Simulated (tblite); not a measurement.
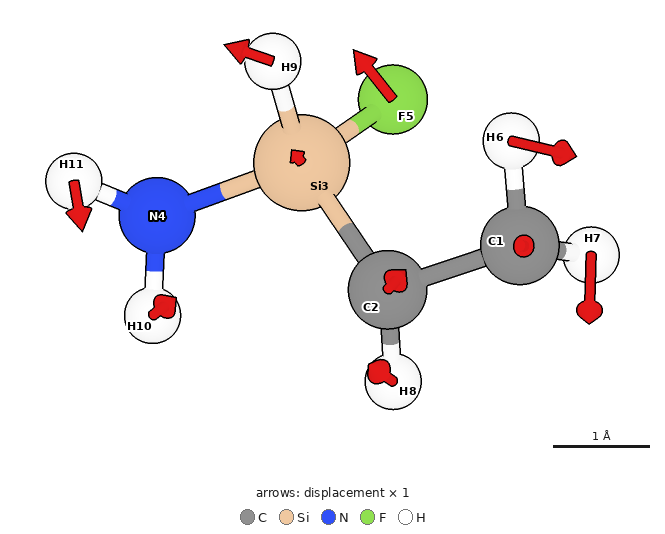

This is a relaxation of C$_{2}$H$_{6}$FNSi (charge −1, multiplicity 2). The starting structure is drawn; red arrows show the displacements, at their true length. The two geometries are superimposed by the best rigid fit.

Style: ball-and-stick. Shown at a tilt.

The calculation used GFN2-xTB geometry optimisation, gas phase (tblite 0.8.0). 

Question: Atoms of which element are displaced furthest, and by how much?

Answer: Hydrogen: up to 1.16 Å, against 0.69 Å for fluorine.

Question: What did the optimiser do to the structure, and how much energy did it gain?

Answer: After 107 geometry steps the energy has fallen by 28.6 kcal/mol. The largest move after the best rigid fit is that of H7, 1.16 Å. Largest moves by element: H 1.16 Å, F 0.69 Å, C 0.43 Å, Si 0.20 Å, N 0.01 Å. Near-neighbour distances that change, for instance: C1–C2 1.532 → 1.403 Å, Si3–H9 1.467 → 1.512 Å, N4–H10 1.052 → 1.010 Å, C1–H6 1.117 → 1.080 Å. Bond angles that change, for instance: C2–Si3–H9 107.2° → 131.9°, C1–C2–Si3 112.0° → 126.8°, F5–Si3–H9 108.1° → 93.9°. Among other motions, groups turn about Si3–N4 by about 20°.

The GFN2-xTB geometry optimisation behind this (11 atoms in its input) took 0.82 s (wall time) on one thread of Arm Neoverse N1, with a peak memory of 0.18 GiB. The host was shared, so the time is rough.
